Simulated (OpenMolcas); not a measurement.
# singlet [NH]2+, step by step

We compute the energy (UHF/6-31G**), then the energy (CASSCF(2,2)/6-31G**), then a single-point energy (CASPT2(2,2)/6-31G**), then a single-point energy (SC-NEVPT2(2,2)/6-31G**), then the energy (MRCI(2,2)/6-31G**) of singlet [NH]2+. 

The results are computed with OpenMolcas 26.06.

### Step 1. The molecule

The species is [NH]2+ (2 atoms), meant as a singlet with charge +2. SMILES of the parent species: `[NH+]`. The coordinates come from a GFN2-xTB relaxation. That shape belongs to the parent species and isn't relaxed for this state.

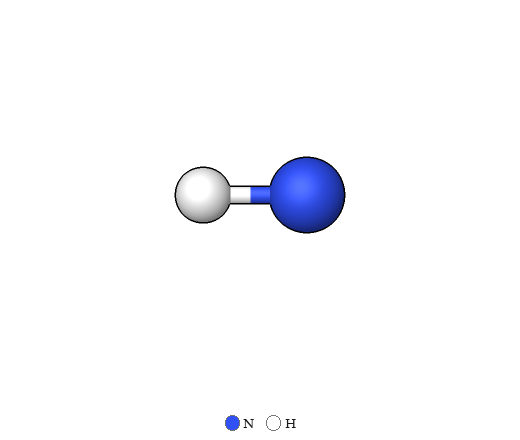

The structure, seen from a chosen angle (nitrogen blue, hydrogen white).

### Step 2. A single-point energy at UHF/6-31G(d,p) (spherical functions) (run 1)

Contents of step1.inp:

```
>>> EXPORT MOLCAS_PRINT=2

&GATEWAY
  BasLib=$CurrDir
  Coord
  2
  angstrom
  N        0.000000       0.000000       0.000000
  H        0.000000       0.000000       1.092650
  Basis=6-31Gss
  Group=NoSym

&SEWARD

&SCF
  UHF
  Charge=2
  Scramble=0.25
  PrOrbitals=1 1
```

The basis set 6-31G** is read from a file made from the Basis Set Exchange's data (not shown).

Launch:

```bash
export MOLCAS_MEM=1860
pymolcas step1.inp > step1.log
```

The log of the run:

```text
--- Start Module: gateway ---
[...]
--- Stop Module: gateway /rc=_RC_ALL_IS_WELL_ ---
--- Start Module: seward ---
[...]
      Basis functions           19
--- Stop Module: seward /rc=_RC_ALL_IS_WELL_ ---
--- Start Module: scf ---
[...]
       Convergence after  21 Iterations
[...]
::    Total SCF energy                                -53.5427068681
[...]
      Total spin, S                                     0.4640387617
[...]
      Total electronic charge=    6.000000
      Total            charge=    2.000000
[...]
      Dipole Moment (debye):
      Origin of the operator (angstrom)=    0.0000    0.0000    0.0734
                   X=  3.2138E-06               Y=  5.9005E-06               Z=  2.4375E+00           Total=  2.4375E+00
      Center of Charge (angstrom)
[...]
--- Stop Module: scf /rc=_RC_ALL_IS_WELL_ ---
[...]
```

Wall time 1.9 s (1 thread of Arm Neoverse V1, shared host); peak memory 0.37 GiB.

### Step 3. A single-point energy at CASSCF(2,2)/6-31G(d,p) (spherical functions) (run 2)

Contents of step2.input:

```
* HN CASSCF

&GATEWAY
 BasLib
 $CurrDir
 Coord
 2
 angstrom
 N        0.000000       0.000000       0.000000
 H        0.000000       0.000000       1.092650
 Basis
 6-31Gss
 Group
 NoSym

&SEWARD

&RASSCF
 FileOrb
 $CurrDir/step1.UnaOrb
 Spin
 1
 Nactel
 2 0 0
 Inactive
 2
 Ras2
 2
 OrbListing
 Nothing
 OrbAppear
 Compact
```

The basis set 6-31G** is read from a file made from the Basis Set Exchange's data (not shown).

Launch:

```bash
export MOLCAS_MEM=1860
pymolcas step2.input > step2.log
```

The log of the run:

```text
--- Start Module: gateway ---
[...]
--- Stop Module: gateway /rc=_RC_ALL_IS_WELL_ ---
--- Start Module: seward ---
[...]
      Basis functions           19
--- Stop Module: seward /rc=_RC_ALL_IS_WELL_ ---
--- Start Module: rasscf ---
[...]
      Number of active orbitals                  2
[...]
      Spin quantum number                      0.0
[...]
      Active orbitals                            2
[...]
      Number of CSFs                             3
[...]
      Number of root(s) required                 1
[...]
      Convergence after 13 iterations
[...]
      printout of CI-coefficients larger than  0.05 for root  1
      energy=     -53.549387
      conf/sym  11     Coeff  Weight
             1  20   0.98289 0.96608
             3  02  -0.18419 0.03392
      Natural orbitals and occupation numbers for root  1
      sym 1:   1.932150   0.067850
      ************************************************************************************************************************
      *                                                    Final results                                                     *
[...]
::    RASSCF root number  1 Total energy:    -53.54938749
[...]
      Total electronic charge=    6.000000
      Total            charge=    2.000000
[...]
      Dipole Moment (debye):
      Origin of the operator (angstrom)=    0.0000    0.0000    0.0734
                   X=  5.9720E-08               Y=  3.8658E-08               Z=  2.6026E+00           Total=  2.6026E+00
      Center of Charge (angstrom)
[...]
--- Stop Module: rasscf /rc=_RC_ALL_IS_WELL_ ---
[...]
```

It took 1.8 s on 1 thread of Arm Neoverse V1, shared host; peak memory 0.37 GiB.

### Step 4. A single-point energy at CASPT2(2,2)/6-31G(d,p) (spherical functions) (run 3)

Contents of step3.inp:

```
&GATEWAY
BasLib=$CurrDir
Coord
2
angstrom
N        0.000000       0.000000       0.000000
H        0.000000       0.000000       1.092650
Basis=6-31Gss
Group=NoSym
&SEWARD
&RASSCF
FileOrb=$CurrDir/step2.RasOrb
Spin=1
Nactel=2 0 0
Inactive=2
Ras2=2
OrbListing=Nothing
OrbAppear=Compact
&CASPT2
Imaginary=0.1
Frozen=1
```

The basis set 6-31G** is read from a file made from the Basis Set Exchange's data (not shown).

Launch:

```bash
export MOLCAS_MEM=1860
pymolcas step3.inp > step3.log
```

The log of the run:

```text
--- Start Module: gateway ---
[...]
--- Stop Module: gateway /rc=_RC_ALL_IS_WELL_ ---
[...]
      Basis functions           19
[...]
--- Start Module: rasscf ---
[...]
      Number of active orbitals                  2
[...]
      Spin quantum number                      0.0
[...]
      Active orbitals                            2
[...]
      Number of CSFs                             3
[...]
      Number of root(s) required                 1
[...]
      Convergence after  4 iterations
[...]
      printout of CI-coefficients larger than  0.05 for root  1
      energy=     -53.549387
      conf/sym  11     Coeff  Weight
             1  20   0.98289 0.96608
             3  02  -0.18419 0.03392
      Natural orbitals and occupation numbers for root  1
      sym 1:   1.932150   0.067850
      ************************************************************************************************************************
      *                                                    Final results                                                     *
[...]
::    RASSCF root number  1 Total energy:    -53.54938749
[...]
      Total electronic charge=    6.000000
      Total            charge=    2.000000
[...]
      Dipole Moment (debye):
      Origin of the operator (angstrom)=    0.0000    0.0000    0.0734
                   X=  3.9113E-08               Y=  2.0086E-08               Z=  2.6026E+00           Total=  2.6026E+00
      Center of Charge (angstrom)
[...]
--- Stop Module: rasscf /rc=_RC_ALL_IS_WELL_ ---
--- Start Module: caspt2 ---
[...]
      E2 (Variational):          -0.0559039438
      Total energy:             -53.6052914349
[...]
      Reference weight:           0.98317
[...]
::    CASPT2 Root  1     Total energy:    -53.60529143
[...]
--- Stop Module: caspt2 /rc=_RC_ALL_IS_WELL_ ---
[...]
```

Wall time 1.7 s (1 thread of Arm Neoverse V1, shared host); peak memory 0.37 GiB.

### Step 5. The energy at SC-NEVPT2(2,2)/6-31G(d,p) (spherical functions) (run 4)

Contents of step4.input:

```
* HN NEVPT2

&GATEWAY
 BasLib
 $CurrDir
 Coord
 2
 angstrom
 N        0.000000       0.000000       0.000000
 H        0.000000       0.000000       1.092650
 Basis
 6-31Gss
 Group
 NoSym

&SEWARD

&RASSCF
 FileOrb
 $CurrDir/step2.RasOrb
 Spin
 1
 Nactel
 2 0 0
 Inactive
 2
 Ras2
 2
 OrbListing
 Nothing
 OrbAppear
 Compact

&CASPT2
 SC-NEVPT2
 Frozen
 1
```

The basis set 6-31G** is read from a file made from the Basis Set Exchange's data (not shown).

Launch:

```bash
export MOLCAS_MEM=1860
pymolcas step4.input > step4.log
```

The log of the run:

```text
--- Start Module: gateway ---
[...]
--- Stop Module: gateway /rc=_RC_ALL_IS_WELL_ ---
[...]
      Basis functions           19
[...]
--- Start Module: rasscf ---
[...]
      Number of active orbitals                  2
[...]
      Spin quantum number                      0.0
[...]
      Active orbitals                            2
[...]
      Number of CSFs                             3
[...]
      Number of root(s) required                 1
[...]
      Convergence after  4 iterations
[...]
      printout of CI-coefficients larger than  0.05 for root  1
      energy=     -53.549387
      conf/sym  11     Coeff  Weight
             1  20   0.98289 0.96608
             3  02  -0.18419 0.03392
      Natural orbitals and occupation numbers for root  1
      sym 1:   1.932150   0.067850
      ************************************************************************************************************************
      *                                                    Final results                                                     *
[...]
::    RASSCF root number  1 Total energy:    -53.54938749
[...]
      Total electronic charge=    6.000000
      Total            charge=    2.000000
[...]
      Dipole Moment (debye):
      Origin of the operator (angstrom)=    0.0000    0.0000    0.0734
                   X=  3.9113E-08               Y=  2.0086E-08               Z=  2.6026E+00           Total=  2.6026E+00
      Center of Charge (angstrom)
[...]
--- Stop Module: rasscf /rc=_RC_ALL_IS_WELL_ ---
--- Start Module: caspt2 ---
[...]
      E2 (Variational):          -0.0517873815
[...]
      E2 (Variational):          -0.0517864783
      Total energy:             -53.6011739693
[...]
      Reference weight:           0.98562
[...]
::    SC-NEVPT2 Root  1     Total energy:    -53.60117397
[...]
--- Stop Module: caspt2 /rc=_RC_ALL_IS_WELL_ ---
[...]
```

It took 1.6 s on 1 thread of Arm Neoverse V1, shared host; peak memory 0.37 GiB.

### Step 6. The energy at MRCI(2,2)/6-31G(d,p) (spherical functions) (run 5)

Contents of step5.inp:

```
* HN MRCI

&GATEWAY
 BasLib=$CurrDir
 Coord
 2
 angstrom
 N        0.000000       0.000000       0.000000
 H        0.000000       0.000000       1.092650
 Basis=6-31Gss
 Group=NoSym

&SEWARD

&RASSCF
 FileOrb=$CurrDir/step2.RasOrb
 Spin=1
 Nactel=2 0 0
 Inactive=2
 Ras2=2
 OrbListing=Nothing
 OrbAppear=Compact

&MOTRA
 LumOrb
 Frozen=1

&GUGA
 Electrons=4
 Spin=1
 Inactive=1
 Active=2
 CIAll=1

&MRCI
 SDCI
```

The basis set 6-31G** is read from a file made from the Basis Set Exchange's data (not shown).

Launch:

```bash
export MOLCAS_MEM=1860
pymolcas step5.inp > step5.log
```

The log of the run:

```text
--- Start Module: gateway ---
[...]
--- Stop Module: gateway /rc=_RC_ALL_IS_WELL_ ---
[...]
      Basis functions           19
[...]
      Number of active orbitals                  2
[...]
      Spin quantum number                      0.0
[...]
      Active orbitals                            2
[...]
      Number of CSFs                             3
[...]
      Number of root(s) required                 1
[...]
      Convergence after  4 iterations
[...]
      printout of CI-coefficients larger than  0.05 for root  1
      energy=     -53.549387
      conf/sym  11     Coeff  Weight
             1  20   0.98289 0.96608
             3  02  -0.18419 0.03392
      Natural orbitals and occupation numbers for root  1
      sym 1:   1.932150   0.067850
      ************************************************************************************************************************
      *                                                    Final results                                                     *
[...]
::    RASSCF root number  1 Total energy:    -53.54938749
[...]
      Dipole Moment (debye):
      Origin of the operator (angstrom)=    0.0000    0.0000    0.0734
                   X=  3.9113E-08               Y=  2.0086E-08               Z=  2.6026E+00           Total=  2.6026E+00
      Center of Charge (angstrom)
[...]
--- Start Module: guga ---
[...]
--- Stop Module: guga /rc=_RC_ALL_IS_WELL_ ---
[...]
       (But an ACPF correction will be computed)
       USE THE DEFAULT ACPF G-VALUE GFAC=  0.50000000000000000
[...]
                      CI ENERGY:   -53.62752639
[...]
                ACPF CORRECTION:    -0.00179009
[...]
      Total electronic charge=    6.000000
      Total            charge=    2.000000
[...]
     ACPF CORRECTION:     -0.00179009
[...]
  CI State   1     Total energy:    -53.62752639     QDav:     -0.00366412     QACPF:     -0.00179009
[...]
```

Run time: 1.8 s. Hardware: 1 thread of Arm Neoverse V1, shared host; peak memory 0.37 GiB.

### Step 7. Outcome

```
                                   quantity         value
           run 1, UHF/6-31G**: total energy  -53.54271 Eh
            run 1, UHF/6-31G**: HOMO energy     -43.89 eV
            run 1, UHF/6-31G**: LUMO energy     -24.34 eV
          run 1, UHF/6-31G**: HOMO–LUMO gap      19.55 eV
                   run 1, UHF/6-31G**: ⟨S²⟩         0.679
   run 2, CASSCF(2,2)/6-31G**: total energy  -53.54939 Eh
   run 3, CASPT2(2,2)/6-31G**: total energy  -53.60529 Eh
run 4, SC-NEVPT2(2,2)/6-31G**: total energy  -53.60117 Eh
     run 5, MRCI(2,2)/6-31G**: total energy  -53.62753 Eh
```

⟨S²⟩ (run 1, UHF/6-31G**) is 0.68 where a pure singlet has 0.00: the reference is spin-contaminated.
